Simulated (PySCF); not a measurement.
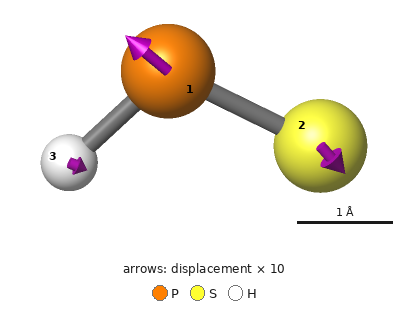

This is a relaxation of HPS. The starting structure is drawn; purple arrows show the displacements, magnified 10 times. The two geometries are superimposed by the best rigid fit.

A ball-and-stick model, seen at a tilt.

The start comes from GFN2-xTB. Its atoms were then displaced at random by about 0.03 Å.

These are results of PySCF 2.14.0, density-fitted response routines, PBE0-D3(BJ)/def2-SVP geometry optimisation, gas phase, not measurements. 

Q: Atoms of which element are displaced furthest, and by how much?

A: Phosphorus: up to 0.062 Å, against 0.042 Å for sulfur.

Q: Describe the change and its energy.

A: The energy falls by 0.176 eV in 4 geometry steps. The largest move after the best rigid fit is that of P1, 0.062 Å. By element the largest moves are P 0.062 Å, S 0.042 Å, H 0.021 Å. Among the contacts that change: P1–S2 1.835 → 1.934 Å, P1–H3 1.461 → 1.453 Å. Among the angles between lasting bonds that change: S2–P1–H3 106.5° → 102.4°. Cost: 1.7 s on 1 thread of Arm Neoverse V2, on a shared host.
